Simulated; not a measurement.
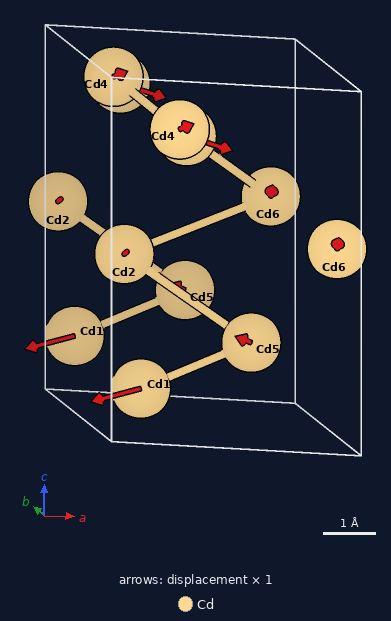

This is a relaxation of a crystal of Cd (built on the random type) (coarse preliminary run). The starting structure is drawn; red arrows show the displacements (the part carried along by the change of the cell is left out), at their true length.

A ball-and-stick model of the cell of the calculation, repeated 1 × 2 × 1 with one cell outlined, seen slightly off an axis.

Case: random cell with space group P3_2 (No. 145).

These are results of an electronic-structure code, DFT PBE, scalar-relativistic, plane waves, PAW, not measurements. (plane-wave cutoff 420 eV; k-point mesh 6 × 6 × 4; occupations gaussian; smearing width 0.1 eV; no spin polarisation; cell and atoms relaxed; force threshold 0.04 eV/Å; at most 70 steps)

Q: What did the optimiser do to the structure, and how much energy did it gain?

A: Over 8 accepted moves (9 points after the start) the energy falls by 3.288 eV per cell of the calculation. The largest force component goes from 4.2 to 0.0024 eV/Å. Pressure: 10.45 GPa at the start and 0.05 GPa at the end. At 1 point the geometry stayed and the basis and grid were re-selected for the new cell (energy shift of 5.7 meV per cell of the calculation at most each time). The largest moves relative to the cell, 1.12 Å, are those of Cd atoms. The volume changes by −12.9 %, with a = b 5.044 → 5.035 Å (−0.2 %), c 7.259 → 6.347 Å (−12.6 %). Near-neighbour distances that change, for instance: Cd–Cd 4.523 → 3.095 Å, Cd–Cd 4.232 → 3.174 Å, Cd–Cd 2.729 → 3.591 Å, Cd–Cd 2.341 → 3.091 Å. New bonds form: Cd–Cd (4.23 → 3.17 Å), Cd–Cd (4.52 → 3.10 Å). Among the angles between lasting bonds that change: Cd–Cd–Cd 139.6° → 179.9°, Cd–Cd–Cd 101.5° → 71.2°, Cd–Cd–Cd 95.4° → 71.0°. The space group (tolerance 0.01 Å) goes from P3_2 (No. 145) to R-3m (No. 166). The run took of the order of 2.8 core-minutes on a shared host.
